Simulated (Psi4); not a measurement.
## Run report: CH$_{2}$GeN, geometry relaxation (part 1 of 3)

CH$_{2}$GeN, multiplicity 2, computed with PBE0/def2-TZVPD, UKS (Psi4 1.11).

The geometry comes from this level: PBE0-D4/def2-TZVP.

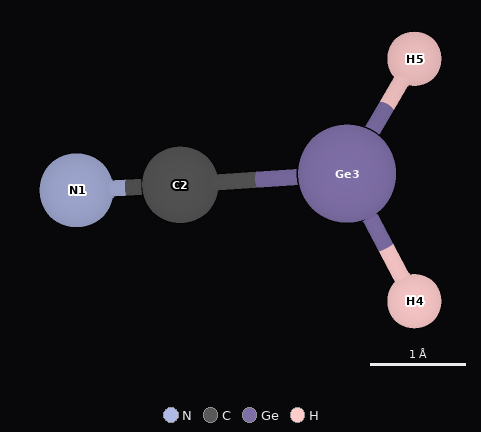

*The structure as given in the input (ball-and-stick view, seen at a tilt; atoms are numbered from 1 in the order of the input). Sticks mark near contacts.*

Bond lengths as drawn: C–Ge 1.91 Å, C–N 1.15 Å and Ge–H 1.53 Å.

The input (calc.inp)
```
memory 1600 mb

molecule {
  0 2
  N      1.590700    -1.029300     1.293200
  C      0.838400    -0.535900     0.570400
  Ge    -0.315900     0.241400    -0.740100
  H     -1.658900    -0.498000    -0.695900
  H     -0.404300     1.748400    -0.468900
  symmetry c1
}

set {
  basis def2-TZVPD
  reference uks
}

e_tot, wfn = optimize('pbe0', return_wfn=True)
```

Launch command:
```bash
psi4 -n 1 calc.inp calc.out
```

Output
```
Psi4 1.11 release

gradient() will perform analytic gradient computation.

   => Loading Basis Set <=

    Name: DEF2-TZVPD
    Role: ORBITAL
    Keyword: BASIS

         ---------------------------------------------------------
                                   SCF
                              UKS Reference
                        1 Threads,   1525 MiB Core
         ---------------------------------------------------------

  ==> Geometry <==

    Molecular point group: c1
    Full point group: C1

    Geometry (in Angstrom), charge = 0, multiplicity = 2:

       Center              X                  Y                   Z               Mass
    ------------   -----------------  -----------------  -----------------  -----------------
         N            1.522969454515    -1.012236933333     1.596608208177    14.003074004430
         C            0.770669454515    -0.518836933333     0.873808208177    12.000000000000
         GE          -0.383630545485     0.258463066667    -0.436691791823    73.921177761000
         H           -1.726630545485    -0.480936933333    -0.392491791823     1.007825032230
         H           -0.472030545485     1.765463066667    -0.165491791823     1.007825032230

  Running in c1 symmetry.

  Rotational constants: A =      3.98167  B =      0.12452  C =      0.12227 [cm^-1]
  Rotational constants: A = 119367.60775  B =   3732.99854  C =   3665.57239 [MHz]
  Nuclear repulsion =  137.584871191227109

  Charge       = 0
  Multiplicity = 2
  Electrons    = 47
  Nalpha       = 24
  Nbeta        = 23

  ==> Algorithm <==

  SCF Algorithm Type is DF.
  DIIS enabled.
  MOM disabled.
  Fractional occupation disabled.
  Guess Type is SAD.
  Energy threshold   = 1.00e-08
  Density threshold  = 1.00e-08
  Integral threshold = 1.00e-12

  ==> Primary Basis <==

  Basis Set: DEF2-TZVPD
    Blend: DEF2-TZVPD
    Number of shells: 54
    Number of basis functions: 146
    Number of Cartesian functions: 166
    Spherical Harmonics?: true
    Max angular momentum: 3

  ==> DFT Potential <==

   => LibXC <=

    Version 7.1.2

   => Composite Functional: PBE0 <=

    PBE0 Hyb-GGA Exchange-Correlation Functional

    Deriv               =              1
    GGA                 =           TRUE
    Meta                =          FALSE

    Exchange Hybrid     =           TRUE
    MP2 Hybrid          =          FALSE

   => Exchange Functionals <=

    0.7500   Perdew, Burke & Ernzerhof

   => Exact (HF) Exchange <=

    0.2500               HF

   => Correlation Functionals <=

    1.0000   Perdew, Burke & Ernzerhof

   => LibXC Density Thresholds  <==

    XC_HYB_GGA_XC_PBEH:  1.00E-15

   => Molecular Quadrature <=

    Radial Scheme          =       TREUTLER
    Pruning Scheme         =           NONE
    Nuclear Scheme         =       TREUTLER

    Blocking Scheme        =         OCTREE
    BS radius alpha        =              1
    Pruning alpha          =              1
    Radial Points          =             75
    Spherical Points       =            302
    Total Points           =         109727
    Total Blocks           =            865
    Max Points             =            256
    Max Functions          =            143
    Weights Tolerance      =       1.00E-15

   => Loading Basis Set <=

    Name: (DEF2-TZVPD AUX)
    Role: JKFIT
    Keyword: DF_BASIS_SCF

  ==> Integral Setup <==

  DFHelper Memory: AOs need 0.078 GiB; user supplied 0.738 GiB.
  SCF_SUBTYPE=INCORE selected. In-core MEM_DF algorithm will be used.
  Using in-core AOs.

  ==> MemDFJK: Density-Fitted J/K Matrices <==

    J tasked:                   Yes
    K tasked:                   Yes
    wK tasked:                   No
    Memory [MiB]:               755
    Algorithm:                 Core
    Schwarz Cutoff:           1E-12
    Mask sparsity (%):       1.6420
    Fitting Condition:        1E-10

   => Auxiliary Basis Set <=

  Basis Set: (DEF2-TZVPD AUX)
    Blend: DEF2-UNIVERSAL-JKFIT
    Number of shells: 122
    Number of basis functions: 454
    Number of Cartesian functions: 593
    Spherical Harmonics?: true
    Max angular momentum: 5

  Cached 100.0% of DFT collocation blocks in 0.380 [GiB].

  Minimum eigenvalue in the overlap matrix is 9.2464755503E-05.
  Reciprocal condition number of the overlap matrix is 1.2114406539E-05.
    Using symmetric orthogonalization.

  ==> Pre-Iterations <==

  SCF Guess: Superposition of Atomic Densities via on-the-fly atomic UHF (no occupation information).

   -------------------------
    Irrep   Nso     Nmo
   -------------------------
     A        146     146
   -------------------------
    Total     146     146
   -------------------------

  ==> Iterations <==

                           Total Energy        Delta E     RMS |[F,P]|

   @DF-UKS iter SAD: -2166.96455031273399   -2.16696e+03   0.00000e+00
   @DF-UKS iter   1: -2169.06581925227101   -2.10127e+00   2.11357e-02 DIIS/ADIIS
   @DF-UKS iter   2: -2165.74911945369877    3.31670e+00   4.16710e-02 DIIS/ADIIS
   @DF-UKS iter   3: -2170.62152523831082   -4.87241e+00   2.92894e-03 DIIS/ADIIS
   @DF-UKS iter   4: -2170.64029657673564   -1.87713e-02   1.39192e-03 DIIS/ADIIS
   @DF-UKS iter   5: -2170.65601913482806   -1.57226e-02   5.28458e-04 DIIS/ADIIS
   @DF-UKS iter   6: -2170.65851738007132   -2.49825e-03   9.31327e-05 DIIS
   @DF-UKS iter   7: -2170.65861610792081   -9.87278e-05   9.82109e-06 DIIS
   @DF-UKS iter   8: -2170.65861896205797   -2.85414e-06   5.23604e-06 DIIS
   @DF-UKS iter   9: -2170.65862018503321   -1.22298e-06   2.51627e-06 DIIS
   @DF-UKS iter  10: -2170.65862070022058   -5.15187e-07   1.15298e-06 DIIS
   @DF-UKS iter  11: -2170.65862079551380   -9.52932e-08   3.41504e-07 DIIS
   @DF-UKS iter  12: -2170.65862080369516   -8.18136e-09   1.10561e-07 DIIS
   @DF-UKS iter  13: -2170.65862080439547   -7.00311e-10   4.97543e-08 DIIS
   @DF-UKS iter  14: -2170.65862080453780   -1.42336e-10   1.50585e-08 DIIS
   @DF-UKS iter  15: -2170.65862080454963   -1.18234e-11   3.20432e-09 DIIS
  Energy and wave function converged.

  ==> Post-Iterations <==

   Electrons on quadrature grid:
      Nalpha   =   23.9999981784 ; deviation = -1.822e-06
      Nbeta    =   22.9999997270 ; deviation = -2.730e-07
      Ntotal   =   46.9999979054 ; deviation = -2.095e-06

   @Spin Contamination Metric:   3.983703193E-03
   @S^2 Expected:                7.500000000E-01
   @S^2 Observed:                7.539837032E-01
   @S   Expected:                5.000000000E-01
   @S   Observed:                5.000000000E-01

    Orbital Energies [Eh]
    ---------------------

    Alpha Occupied:

       1A   -399.144527     2A    -49.961357     3A    -44.443641
       4A    -44.441756     5A    -44.441017     6A    -14.397127
       7A    -10.260515     8A     -6.329641     9A     -4.487469
      10A     -4.483652    11A     -4.481160    12A     -1.282675
      13A     -1.281644    14A     -1.279897    15A     -1.277436
      16A     -1.277355    17A     -0.940638    18A     -0.639895
      19A     -0.470803    20A     -0.411836    21A     -0.386686
      22A     -0.376779    23A     -0.361804    24A     -0.264188

    Alpha Virtual:

      25A     -0.016314    26A     -0.014649    27A     -0.000181
      28A      0.016905    29A      0.047847    30A      0.050162
      31A      0.067519    32A      0.089256    33A      0.107690
      34A      0.110055    35A      0.128920    36A      0.136344
      37A      0.144048    38A      0.163460    39A      0.181644
      40A      0.208986    41A      0.216003    42A      0.221748
      43A      0.223483    44A      0.234563    45A      0.238516
      46A      0.276879    47A      0.290219    48A      0.293905
      49A      0.322623    50A      0.342509    51A      0.360121
      52A      0.375696    53A      0.392376    54A      0.409356
      55A      0.430858    56A      0.442088    57A      0.456520
      58A      0.484798    59A      0.486750    60A      0.503255
      61A      0.525746    62A      0.535953    63A      0.550901
      64A      0.575346    65A      0.576754    66A      0.623916
      67A      0.628574    68A      0.686453    69A      0.723379
      70A      0.748183    71A      0.770303    72A      0.826221
      73A      0.837055    74A      0.887976    75A      0.901585
      76A      0.922969    77A      0.941145    78A      0.995985
      79A      1.016350    80A      1.065024    81A      1.106358
      82A      1.144138    83A      1.163235    84A      1.173693
      85A      1.190416    86A      1.208116    87A      1.354066
      88A      1.417537    89A      1.425208    90A      1.433761
      91A      1.434607    92A      1.595844    93A      1.655739
      94A      1.677638    95A      1.694866    96A      1.761027
      97A      1.860672    98A      1.875622    99A      1.912127
     100A      1.925982   101A      1.965341   102A      2.055052
     103A      2.221721   104A      2.417832   105A      2.500850
     106A      2.535518   107A      2.550252   108A      2.560433
     109A      2.623808   110A      2.660821   111A      2.698872
     112A      2.712156   113A      2.804564   114A      2.826197
     115A      2.863091   116A      2.887163   117A      2.890077
     118A      2.921028   119A      3.005781   120A      3.098930
     121A      3.113776   122A      3.115325   123A      3.121320
     124A      3.390367   125A      3.438441   126A      3.468886
     127A      3.638903   128A      3.961493   129A      3.968847
     130A      3.972174   131A      4.233832   132A      4.370079
     133A      4.523366   134A      4.526137   135A      4.733541
     136A      4.735066   137A      4.857555   138A      5.066421
     139A      5.081349   140A      5.510485   141A      5.526159
     142A      5.540781   143A      5.846578   144A      6.348816
     145A     22.921937   146A     32.398436

    Beta Occupied:

       1A   -399.143054     2A    -49.960758     3A    -44.441516
       4A    -44.441134     5A    -44.440612     6A    -14.394693
       7A    -10.261152     8A     -6.327248     9A     -4.482960
      10A     -4.481523    11A     -4.480345    12A     -1.279752
      13A     -1.277231    14A     -1.277183    15A     -1.275233
      16A     -1.274954    17A     -0.936170    18A     -0.620453
      19A     -0.462243    20A     -0.403942    21A     -0.378823
      22A     -0.368469    23A     -0.358492

    Beta Virtual:

      24A     -0.138973    25A     -0.009722    26A     -0.003777
      27A      0.013033    28A      0.029749    29A      0.058537
      30A      0.067874    31A      0.076732    32A      0.093882
      33A      0.109971    34A      0.119335    35A      0.139312
      36A      0.147542    37A      0.154975    38A      0.171095
      39A      0.196008    40A      0.211982    41A      0.222741
      42A      0.228385    43A      0.228739    44A      0.244946
      45A      0.245994    46A      0.293331    47A      0.296608
      48A      0.303356    49A      0.339092    50A      0.352758
      51A      0.367576    52A      0.384431    53A      0.407514
      54A      0.412858    55A      0.438272    56A      0.449113
      57A      0.464900    58A      0.487099    59A      0.495470
      60A      0.512774    61A      0.529723    62A      0.541244
      63A      0.561917    64A      0.584756    65A      0.588477
      66A      0.634185    67A      0.634828    68A      0.693450
      69A      0.729887    70A      0.750534    71A      0.778206
      72A      0.830323    73A      0.839010    74A      0.904170
      75A      0.908396    76A      0.928261    77A      0.945185
      78A      1.023405    79A      1.041990    80A      1.090003
      81A      1.119766    82A      1.169728    83A      1.178742
      84A      1.195602    85A      1.212086    86A      1.238247
      87A      1.374411    88A      1.420745    89A      1.438185
      90A      1.442102    91A      1.443608    92A      1.597620
      93A      1.656057    94A      1.677735    95A      1.697390
      96A      1.769636    97A      1.868599    98A      1.882567
      99A      1.924077   100A      1.932654   101A      1.976376
     102A      2.056742   103A      2.228512   104A      2.425124
     105A      2.511639   106A      2.545384   107A      2.554884
     108A      2.564019   109A      2.628988   110A      2.658327
     111A      2.703040   112A      2.726409   113A      2.816846
     114A      2.839947   115A      2.872718   116A      2.891472
     117A      2.893857   118A      2.938476   119A      3.013021
     120A      3.099985   121A      3.110851   122A      3.112399
     123A      3.122488   124A      3.391647   125A      3.441468
     126A      3.470029   127A      3.640868   128A      3.973989
     129A      3.976026   130A      3.987375   131A      4.236402
     132A      4.375744   133A      4.528264   134A      4.531049
     135A      4.742071   136A      4.743519   137A      4.864663
     138A      5.073854   139A      5.082926   140A      5.513851
     141A      5.530238   142A      5.541726   143A      5.848732
     144A      6.355143   145A     22.921567   146A     32.400748

    Final Occupation by Irrep:
              A
    DOCC [    23 ]
    SOCC [     1 ]
    NA   [    24 ]
    NB   [    23 ]

  @DF-UKS Final Energy: -2170.65862080454963

   => Energetics <=

    Nuclear Repulsion Energy =            137.5848711912271085
    One-Electron Energy =               -3294.0614872130799995
    Two-Electron Energy =                1055.0278126993046044
    DFT Exchange-Correlation Energy =     -69.2098174820016254
    Empirical Dispersion Energy =           0.0000000000000000
    VV10 Nonlocal Energy =                  0.0000000000000000
    Total Energy =                      -2170.6586208045496278

  UHF NO Occupations:
  HONO-2 :   22  A 1.9996138
  HONO-1 :   23  A 1.9987997
  HONO-0 :   24  A 1.0000000
  LUNO+0 :   25  A 0.0012003
  LUNO+1 :   26  A 0.0003862
  LUNO+2 :   27  A 0.0001694
  LUNO+3 :   28  A 0.0001601

Computation Completed

Properties will be evaluated at   0.000000,   0.000000,   0.000000 [a0]

Properties computed using the SCF density matrix

 Multipole Moments:

 ------------------------------------------------------------------------------------
     Multipole            Electronic (a.u.)      Nuclear  (a.u.)        Total (a.u.)
 ------------------------------------------------------------------------------------

 L = 1.  Multiply by 2.5417464519 to convert [e a0] to [Debye]
 Dipole X            :         -2.4918563            1.5306108           -0.9612455
 Dipole Y            :          1.8506306           -1.2157286            0.6349020
 Dipole Z            :         -4.5338491            3.5658863           -0.9679628
 Magnitude           :                                                    1.5046745

 ------------------------------------------------------------------------------------
```

Time and hardware: the Psi4 run behind this (5 atoms in its input) took 24 s of wall time on one thread of Intel Xeon 6975P-C (Granite Rapids). The host was shared with other jobs.
